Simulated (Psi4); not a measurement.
# LiCl (SMILES [Li][Cl]), step by step, part 2 of 2

Psi4 1.11. Earlier steps stand in the parts before.

### 4 The energy at CCSD(T)/def2-TZVP (run 3)

clli.xyz reads:

```xyz
2
ClLi
Li     0.787068    -0.305942     0.390250
Cl    -0.919065     0.303423    -0.467325
```

run.py reads:

```python
import psi4

psi4.set_memory(1600000000)
psi4.set_num_threads(1)
psi4.set_output_file('output.dat', False)

with open('clli.xyz') as f:
    atoms = ''.join(f.readlines()[2:])
m = psi4.geometry('0 1\n' + atoms + 'symmetry c1')

psi4.set_options({
    'scf_type': 'pk',
    'num_frozen_docc': 5,
})

energy_value, wavefunction = psi4.energy("ccsd(t)/def2-TZVP", return_wfn=True)
print('E =', round(energy_value, 9))
```

On the command line:

```console
$ python run.py
```

output.dat, cut to the lines that bear on the results:

```text
[...]
  Running in c1 symmetry.
[...]
  Nuclear repulsion =   13.464345189920738
[...]
  Multiplicity = 1
[...]
  Nalpha       = 10
  Nbeta        = 10
[...]
    Number of basis functions: 51
[...]
   @RHF iter   1:  -466.99882726074287   -4.28136e-01   5.68763e-03 DIIS/ADIIS
[...]
   @RHF iter  10:  -467.04009304538920   -6.25278e-13   2.37118e-09 DIIS
[...]
    Orbital Energies [Eh]
    ---------------------
    Doubly Occupied:
       1A   -104.723894     2A    -10.453017     3A     -7.919481
       4A     -7.919205     5A     -7.919205     6A     -2.481398
       7A     -0.971941     8A     -0.407282     9A     -0.378547
      10A     -0.378547
[...]
  @RHF Final Energy:  -467.04009304538920
   => Energetics <=
    Nuclear Repulsion Energy =             13.4643451899207385
    One-Electron Energy =                -673.9038422175133292
    Two-Electron Energy =                 193.3994039822033528
    Total Energy =                       -467.0400930453891988
[...]
 Multipole Moments:
 ------------------------------------------------------------------------------------
     Multipole            Electronic (a.u.)      Nuclear  (a.u.)        Total (a.u.)
 ------------------------------------------------------------------------------------
 L = 1.  Multiply by 2.5417464519 to convert [e a0] to [Debye]
 Dipole X            :         -0.0000000           -0.0000000           -0.0000000
 Dipole Y            :         -0.0000000            0.0000000           -0.0000000
 Dipole Z            :          4.1695515           -1.2960240            2.8735276
 Magnitude           :                                                    2.8735276
[...]
      * MP2 total energy                      = -467.267837292122749
[...]
      * CCSD total energy                     = -467.289396606366211
[...]
      * CCSD(T) total energy                  = -467.297260726577633
```

The script printed:

```text
E = -467.297260727
```

Run time: 2.5 s. Hardware: 1 thread of INTEL XEON PLATINUM 8581C at 2.30GHz (Emerald Rapids), shared host; peak memory 0.23 GiB.

### 5 The vertical excitations at TDA-PBE0/def2-SVP (density fitting, save jk yes) (run 4)

input.inp reads:

```
memory 1600 MB

molecule molecule1 {
  0 1
  Li     0.787068    -0.305942     0.390250
  Cl    -0.919065     0.303423    -0.467325
}

set {
  basis   def2-SVP
  save_jk true
}

from psi4.driver.procrouting.response.scf_response import tdscf_excitations
e_tot, wfn = energy("pbe0", return_wfn=True)
states = tdscf_excitations(wfn, states=6, tda=True)
```

On the command line:

```console
$ psi4 -n 1 input.inp input.out
```

input.out:

```text
Psi4 1.11 release

   => Loading Basis Set <=

    Name: DEF2-SVP
    Role: ORBITAL
    Keyword: BASIS

         ---------------------------------------------------------
                                   SCF
                              RKS Reference
                        1 Threads,   1525 MiB Core
         ---------------------------------------------------------

  ==> Geometry <==

    Molecular point group: c2v
    Full point group: C_inf_v

    Geometry (in Angstrom), charge = 0, multiplicity = 1:

       Center              X                  Y                   Z               Mass
    ------------   -----------------  -----------------  -----------------  -----------------
         LI          -0.000000000000     0.000000000000     1.669455264023     7.016003436600
         CL           0.000000000000    -0.000000000000    -0.334952478314    34.968852682000

  Running in c2v symmetry.

  Rotational constants: A = ************  B =      0.71804  C =      0.71804 [cm^-1]
  Rotational constants: A = ************  B =  21526.15925  C =  21526.15925 [MHz]
  Nuclear repulsion =   13.464345189920738

  Charge       = 0
  Multiplicity = 1
  Electrons    = 20
  Nalpha       = 10
  Nbeta        = 10

  ==> Algorithm <==

  SCF Algorithm Type is DF.
  DIIS enabled.
  MOM disabled.
  Fractional occupation disabled.
  Guess Type is SAD.
  Energy threshold   = 1.00e-06
  Density threshold  = 1.00e-06
  Integral threshold = 1.00e-12

  ==> Primary Basis <==

  Basis Set: DEF2-SVP
    Blend: DEF2-SVP
    Number of shells: 13
    Number of basis functions: 27
    Number of Cartesian functions: 28
    Spherical Harmonics?: true
    Max angular momentum: 2

  ==> DFT Potential <==

   => LibXC <=

    Version 7.1.2

   => Composite Functional: PBE0 <=

    PBE0 Hyb-GGA Exchange-Correlation Functional

    Deriv               =              1
    GGA                 =           TRUE
    Meta                =          FALSE

    Exchange Hybrid     =           TRUE
    MP2 Hybrid          =          FALSE

   => Exchange Functionals <=

    0.7500   Perdew, Burke & Ernzerhof

   => Exact (HF) Exchange <=

    0.2500               HF

   => Correlation Functionals <=

    1.0000   Perdew, Burke & Ernzerhof

   => LibXC Density Thresholds  <==

    XC_HYB_GGA_XC_PBEH:  1.00E-15

   => Molecular Quadrature <=

    Radial Scheme          =       TREUTLER
    Pruning Scheme         =           NONE
    Nuclear Scheme         =       TREUTLER

    Blocking Scheme        =         OCTREE
    BS radius alpha        =              1
    Pruning alpha          =              1
    Radial Points          =             75
    Spherical Points       =            302
    Total Points           =          44327
    Total Blocks           =            438
    Max Points             =            255
    Max Functions          =             27
    Weights Tolerance      =       1.00E-15

   => Loading Basis Set <=

    Name: (DEF2-SVP AUX)
    Role: JKFIT
    Keyword: DF_BASIS_SCF

  ==> Integral Setup <==

  DFHelper Memory: AOs need 0.001 GiB; user supplied 1.090 GiB.
  SCF_SUBTYPE=INCORE selected. In-core MEM_DF algorithm will be used.
  Using in-core AOs.

  ==> MemDFJK: Density-Fitted J/K Matrices <==

    J tasked:                   Yes
    K tasked:                   Yes
    wK tasked:                   No
    Memory [MiB]:              1115
    Algorithm:                 Core
    Schwarz Cutoff:           1E-12
    Mask sparsity (%):       0.0000
    Fitting Condition:        1E-10

   => Auxiliary Basis Set <=

  Basis Set: (DEF2-SVP AUX)
    Blend: DEF2-UNIVERSAL-JKFIT
    Number of shells: 55
    Number of basis functions: 179
    Number of Cartesian functions: 215
    Spherical Harmonics?: true
    Max angular momentum: 4

  Cached 100.0% of DFT collocation blocks in 0.028 [GiB].

  Minimum eigenvalue in the overlap matrix is 4.4891325912E-02.
  Reciprocal condition number of the overlap matrix is 1.4931016373E-02.
    Using symmetric orthogonalization.

  ==> Pre-Iterations <==

  SCF Guess: Superposition of Atomic Densities via on-the-fly atomic UHF (no occupation information).

   -------------------------
    Irrep   Nso     Nmo
   -------------------------
     A1        14      14
     A2         1       1
     B1         6       6
     B2         6       6
   -------------------------
    Total      27      27
   -------------------------

  ==> Iterations <==

                           Total Energy        Delta E     RMS |[F,P]|

   @DF-RKS iter SAD:  -467.16790486265074   -4.67168e+02   0.00000e+00
   @DF-RKS iter   1:  -467.41045666198795   -2.42552e-01   1.91026e-02 DIIS/ADIIS
   @DF-RKS iter   2:  -467.40986540087408    5.91261e-04   1.96265e-02 DIIS/ADIIS
   @DF-RKS iter   3:  -467.46948371833884   -5.96183e-02   1.12902e-03 DIIS/ADIIS
   @DF-RKS iter   4:  -467.46971432888841   -2.30611e-04   3.01774e-04 DIIS/ADIIS
   @DF-RKS iter   5:  -467.46972740960467   -1.30807e-05   3.33637e-05 DIIS
   @DF-RKS iter   6:  -467.46972760410296   -1.94498e-07   8.25515e-07 DIIS
  Energy and wave function converged.

  ==> Post-Iterations <==

   Electrons on quadrature grid:
      Ntotal   =   19.9999982482 ; deviation = -1.752e-06

    Orbital Energies [Eh]
    ---------------------

    Doubly Occupied:

       1A1  -101.566314     2A1    -9.416937     3A1    -7.152794
       1B1    -7.151520     1B2    -7.151520     4A1    -2.039230
       5A1    -0.717650     6A1    -0.273713     2B2    -0.248688
       2B1    -0.248688

    Virtual:

       7A1    -0.047821     3B1     0.049188     3B2     0.049189
       8A1     0.055721     9A1     0.152517    10A1     0.504239
       4B1     0.525852     4B2     0.525852    11A1     0.685990
      12A1     0.885121     1A2     0.885129     5B1     0.889825
       5B2     0.889825    13A1     0.963223     6B1     1.009155
       6B2     1.009155    14A1     1.200772

    Final Occupation by Irrep:
             A1    A2    B1    B2
    DOCC [     6,    0,    2,    2 ]
    NA   [     6,    0,    2,    2 ]
    NB   [     6,    0,    2,    2 ]

  @DF-RKS Final Energy:  -467.46972760410296

   => Energetics <=

    Nuclear Repulsion Energy =             13.4643451899207385
    One-Electron Energy =                -673.8874056120341720
    Two-Electron Energy =                 215.6372731185925886
    DFT Exchange-Correlation Energy =     -22.6839403005820976
    Empirical Dispersion Energy =           0.0000000000000000
    VV10 Nonlocal Energy =                  0.0000000000000000
    Total Energy =                       -467.4697276041028999

Computation Completed

Properties will be evaluated at   0.000000,   0.000000,   0.000000 [a0]

Properties computed using the SCF density matrix

 Multipole Moments:

 ------------------------------------------------------------------------------------
     Multipole            Electronic (a.u.)      Nuclear  (a.u.)        Total (a.u.)
 ------------------------------------------------------------------------------------

 L = 1.  Multiply by 2.5417464519 to convert [e a0] to [Debye]
 Dipole X            :          0.0000000            0.0000000            0.0000000
 Dipole Y            :          0.0000000            0.0000000            0.0000000
 Dipole Z            :          3.8876919           -1.2960240            2.5916679
 Magnitude           :                                                    2.5916679

 ------------------------------------------------------------------------------------

	total time  =          1 seconds =       0.02 minutes

******************************************************************************************
**********                               WARNING                                **********
**********       The names of excited state variables changed between 1.5       **********
**********     and 1.6. For a quick solution, remove the symmetry specifier     **********
**********   from the variable name. For full details, see 'Notes on Psivars'   **********
**********                        in the documentation.                         **********
******************************************************************************************

         ---------------------------------------------------------
                         TDSCF excitation energies
         ---------------------------------------------------------

  ==> Options <==

     Residual threshold  : 1.0000e-04
     Initial guess       : denominators
     Reference           : RHF
     Solver type         : TDA (Davidson)

  ==> Requested Excitations <==

      2 singlet states with A1 symmetry
      2 singlet states with A2 symmetry
      1 singlet states with B1 symmetry
      1 singlet states with B2 symmetry

  ==> Seeking the lowest 2 singlet states with A1 symmetry

                         Generalized Davidson Solver

  ==> Options <==

    Max number of iterations        = 60
    Eigenvector tolerance           = 1.0000e-04
    Max number of expansion vectors = 400

  => Iterations <=
                           Max[D[value]]     Max[|R|]   # vectors
  DavidsonSolver iter   1:   2.42479e-01  2.23902e-02      8
  DavidsonSolver iter   2:   4.09330e-04  2.73122e-03     10
  DavidsonSolver iter   3:   5.85493e-06  2.86435e-04     12
  DavidsonSolver iter   4:   6.28840e-08  3.43179e-05     13      Converged

  ==> Seeking the lowest 2 singlet states with A2 symmetry

                         Generalized Davidson Solver

  ==> Options <==

    Max number of iterations        = 60
    Eigenvector tolerance           = 1.0000e-04
    Max number of expansion vectors = 400

  => Iterations <=
                           Max[D[value]]     Max[|R|]   # vectors
  DavidsonSolver iter   1:   2.44209e-01  1.12008e-02      8
  DavidsonSolver iter   2:   9.05060e-05  2.10494e-04     10
  DavidsonSolver iter   3:   5.21064e-09  9.26959e-05     11      Converged

  ==> Seeking the lowest 1 singlet states with B1 symmetry

                         Generalized Davidson Solver

  ==> Options <==

    Max number of iterations        = 60
    Eigenvector tolerance           = 1.0000e-04
    Max number of expansion vectors = 200

  => Iterations <=
                           Max[D[value]]     Max[|R|]   # vectors
  DavidsonSolver iter   1:   1.58130e-01  6.98707e-03      4
  DavidsonSolver iter   2:   3.82573e-05  2.63957e-04      5
  DavidsonSolver iter   3:   4.05332e-08  1.26204e-05      6      Converged

  ==> Seeking the lowest 1 singlet states with B2 symmetry

                         Generalized Davidson Solver

  ==> Options <==

    Max number of iterations        = 60
    Eigenvector tolerance           = 1.0000e-04
    Max number of expansion vectors = 200

  => Iterations <=
                           Max[D[value]]     Max[|R|]   # vectors
  DavidsonSolver iter   1:   1.58130e-01  6.98698e-03      4
  DavidsonSolver iter   2:   3.82569e-05  2.63962e-04      5
  DavidsonSolver iter   3:   4.05329e-08  1.26186e-05      6      Converged

******************************************************************************************
**********                               WARNING                                **********
**********  Length-gauge rotatory strengths are **NOT** gauge-origin invariant  **********
******************************************************************************************

                                    Excitation Energy         Total Energy        Oscillator Strength             Rotatory Strength
     #   Sym: GS->ES (Trans)        au              eV              au          au (length)    au (velocity)    au (length)    au (velocity)
    ---- -------------------- --------------- --------------- --------------- --------------- --------------- --------------- ---------------
     1      A1->B1 (1 B1)      0.15809         4.30190        -467.31164       0.0310          0.0278          0.0000         -0.0000
     2      A1->B2 (1 B2)      0.15809         4.30190        -467.31164       0.0310          0.0278          0.0000         -0.0000
     3      A1->A1 (1 A1)      0.18519         5.03915        -467.28454       0.0133          0.0199          0.0000         -0.0000
     4      A1->A1 (1 A1)      0.24231         6.59362        -467.22742       0.0000          0.0000          0.0000         -0.0000
     5      A1->A2 (1 A2)      0.24231         6.59364        -467.22742       0.0000          0.0000          0.0000         -0.0000
     6      A1->A2 (1 A2)      0.24414         6.64331        -467.22559       0.0000          0.0000          0.0000         -0.0000

Contributing excitations
Only contributions with abs(coeff) > 1.00e-01 will be printed:

Excited State    1 (1 B1):   0.15809 au   288.21 nm f = 0.0310
  Sums of squares: Xssq =  1.000000e+00
      2b1  ->   7a1     0.998345 (99.669%)

Excited State    2 (1 B2):   0.15809 au   288.21 nm f = 0.0310
  Sums of squares: Xssq =  1.000000e+00
      2b2  ->   7a1     0.998345 (99.669%)

Excited State    3 (1 A1):   0.18519 au   246.04 nm f = 0.0133
  Sums of squares: Xssq =  1.000000e+00
      6a1  ->   7a1     0.996153 (99.232%)

Excited State    4 (1 A1):   0.24231 au   188.04 nm f = 0.0000
  Sums of squares: Xssq =  1.000000e+00
      2b1  ->   3b1     0.707011 (49.987%)
      2b2  ->   3b2    -0.707004 (49.985%)

Excited State    5 (1 A2):   0.24231 au   188.04 nm f = 0.0000
  Sums of squares: Xssq =  1.000000e+00
      2b1  ->   3b2    -0.706874 (49.967%)
      2b2  ->   3b1    -0.707141 (50.005%)

Excited State    6 (1 A2):   0.24414 au   186.63 nm f = 0.0000
  Sums of squares: Xssq =  1.000000e+00
      2b1  ->   3b2    -0.707095 (49.998%)
      2b2  ->   3b1     0.706829 (49.961%)

******************************************************************************************
**********                               WARNING                                **********
**********       The names of excited state variables changed between 1.5       **********
**********     and 1.6. For a quick solution, remove the symmetry specifier     **********
**********   from the variable name. For full details, see 'Notes on Psivars'   **********
**********                        in the documentation.                         **********
******************************************************************************************

    Psi4 run time: 0:00:01.80
```

Wall time 2.5 s (1 thread of INTEL XEON PLATINUM 8581C at 2.30GHz (Emerald Rapids), shared host); peak memory 0.23 GiB.

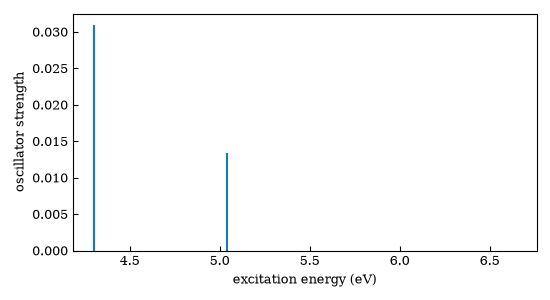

Vertical excitations as sticks.

The roots found:

| excited state | energy (eV) | strength | label |
| --- | --- | --- | --- |
| 1 | 4.302 | 0.0310 | B1 1 |
| 2 | 4.302 | 0.0310 | B2 1 |
| 3 | 5.039 | 0.0133 | A1 1 |
| 4 | 6.594 | 0.0000 | A1 1 |
| 5 | 6.594 | 0.0000 | A2 1 |
| 6 | 6.643 | 0.0000 | A2 1 |

### 6 What came out

What follows sums up all 2 parts.

```
                                                                              quantity             value
                                  run 1, PBE0-D3(BJ)/def2-SVP: total energy at the end     -467.47037 Eh
                                            run 1, PBE0-D3(BJ)/def2-SVP: dipole moment            6.59 D
                                              run 1, PBE0-D3(BJ)/def2-SVP: HOMO energy          -6.77 eV
                                              run 1, PBE0-D3(BJ)/def2-SVP: LUMO energy          -1.30 eV
                                            run 1, PBE0-D3(BJ)/def2-SVP: HOMO–LUMO gap           5.47 eV
                                              run 1, PBE0-D3(BJ)/def2-SVP: bond length           2.004 Å
                                        run 1, PBE0-D3(BJ)/def2-SVP: dispersion energy      -1.69 kJ/mol
                                      run 2, PBE0-D3(BJ)/def2-SVP: harmonic wavenumber          678 cm⁻¹
                                        run 2, PBE0-D3(BJ)/def2-SVP: zero-point energy        4.1 kJ/mol
run 2, PBE0-D3(BJ)/def2-SVP: ideal-gas entropy at 298.15 K (symmetry number 1 as used)  50.7 cal/(mol K)
                                                run 3, CCSD(T)/def2-TZVP: total energy     -467.29726 Eh
                         run 3, CCSD(T)/def2-TZVP: HOMO energy (Hartree–Fock orbitals)         -10.30 eV
                         run 3, CCSD(T)/def2-TZVP: LUMO energy (Hartree–Fock orbitals)          -0.15 eV
                       run 3, CCSD(T)/def2-TZVP: HOMO–LUMO gap (Hartree–Fock orbitals)          10.15 eV
                 run 3, CCSD(T)/def2-TZVP: correlation energy (5 core orbitals frozen)        -257.2 mEh
                                              run 3, CCSD(T)/def2-TZVP: (T) correction         -7.86 mEh
                                               run 3, CCSD(T)/def2-TZVP: T1 diagnostic             0.005
                           run 4, TDA-PBE0/def2-SVP: ground-state or mean-field energy     -467.46973 Eh
                      run 4, TDA-PBE0/def2-SVP: dipole moment (PBE0 Kohn–Sham density)            6.59 D
                       run 4, TDA-PBE0/def2-SVP: HOMO energy (PBE0 Kohn–Sham orbitals)          -6.77 eV
                       run 4, TDA-PBE0/def2-SVP: LUMO energy (PBE0 Kohn–Sham orbitals)          -1.30 eV
                     run 4, TDA-PBE0/def2-SVP: HOMO–LUMO gap (PBE0 Kohn–Sham orbitals)           5.47 eV
                                    run 4, TDA-PBE0/def2-SVP: lowest excitation energy           4.30 eV
```

In words: The optimisation (run 1, PBE0-D3(BJ)/def2-SVP) took 6 steps and changed the energy by -0.281 eV. The one mode (run 2, PBE0-D3(BJ)/def2-SVP) is real, so the shape is a minimum at this level. At PBE0-D3(BJ)/def2-SVP: The measured harmonic wavenumber is 643 cm⁻¹ (Huber and Herzberg, Constants of Diatomic Molecules); the computed value is 34 cm⁻¹ (5 %) too high. The triples (run 3, CCSD(T)/def2-TZVP) make up 3.1 % of the correlation energy. The brightest of the 6 transitions from the ground state lies at 4.30 eV (288 nm, f = 0.062, degenerate roots summed).
